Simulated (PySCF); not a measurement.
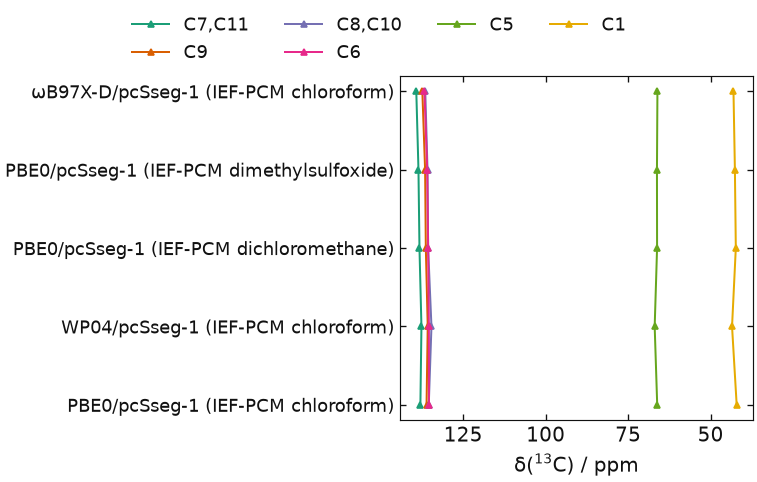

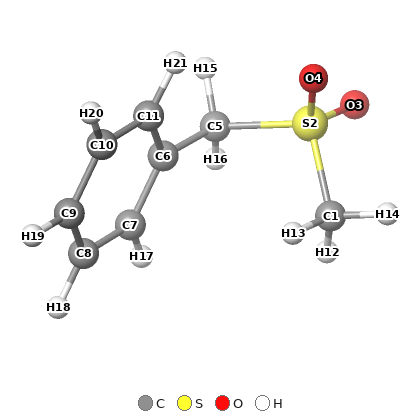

GIAO ¹³C shifts of C₈H₁₀O₂S, SMILES CS(=O)(=O)Cc1ccccc1 at several levels, one geometry, PySCF 2.14.0, at a PBE0-D3(BJ)/def2-SVP geometry (no frequency check); values of one conformer, averaged over nuclei that symmetry or rotation about single bonds exchange, these motions taken as fast; other conformers aren't averaged in; each against TMS at the same level.

How much does each signal move over these levels?

```csv
atoms,lowest,highest,spread (ppm)
"C7, C11",137.7,139.2,1.6
C9,135.7,137.4,1.6
"C8, C10",134.6,136.5,1.9
C6,135.4,136.8,1.4
C5,66.1,66.9,0.8
C1,42.1,43.5,1.4
```

Do all levels give the signals in the same order?

No, some signals change places between levels.

Time and hardware: 5 timed runs behind this (inputs of 21 atoms) took 46 to 62 s of wall time each (median 47 s), on one thread of AMD EPYC 7B13. The hosts were shared with other jobs.
